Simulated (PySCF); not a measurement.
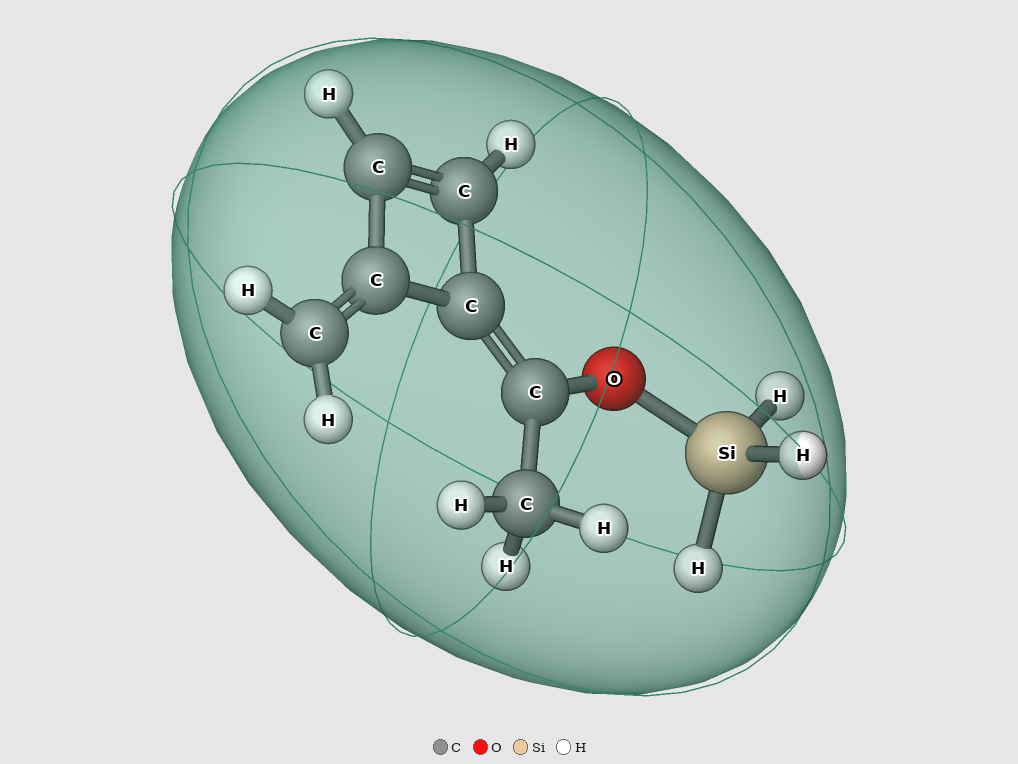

The ellipsoid shows the static dipole polarisability: its half-axes are proportional to the principal values. The geometry was computed by an optimisation with PBE0-D3(BJ)/def2-SVP. No frequency run is at hand to confirm it as a minimum. Method: ωB97X-D/def2-SVPD in benzene (IEF-PCM) (PySCF 2.14.0).

**How large and how anisotropic is the polarisability?**

Principal values 88.6, 143.7, 189.7 bohr³; mean 140.7 bohr³ (20.85 Å³); anisotropy 87.7 bohr³, so the longest axis is 2.14 times the shortest.

Cost: the TDDFT wB97X-D/def2-SVPD run behind this (19 atoms in its input) took 2.9 min on one thread (processor not recorded).
